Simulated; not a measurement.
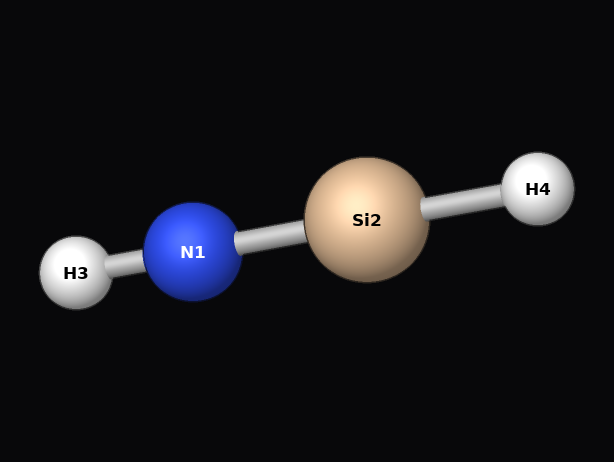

The questions are on Mulliken charges. Charge +1, singlet. The computed structure is the end point of a PBE0-D4/def2-TZVP optimisation. No frequency run is at hand to confirm it as a minimum. Level of theory: RKS PBE0-D4/def2-TZVP.

Question: Which atom carries the highest charge (most positive or least negative)?

Answer: Si2 (0.66 e).

Question: And the lowest?

Answer: N1 (−0.24 e).

Give the Mulliken charges atom by atom.

```json
{"atom": "N1", "value (e)": "−0.24"}
{"atom": "Si2", "value (e)": "0.66"}
{"atom": "H3", "value (e)": "0.34"}
{"atom": "H4", "value (e)": "0.25"}
```

Mulliken values depend strongly on the basis set and can even reverse the polarity of a bond.

Timing: the PBE0-D4/def2-TZVP run behind this (4 atoms in its input) took 4.2 s (wall time) on 2 threads of Arm Neoverse V1. The host was shared with other jobs. The program was a development build.
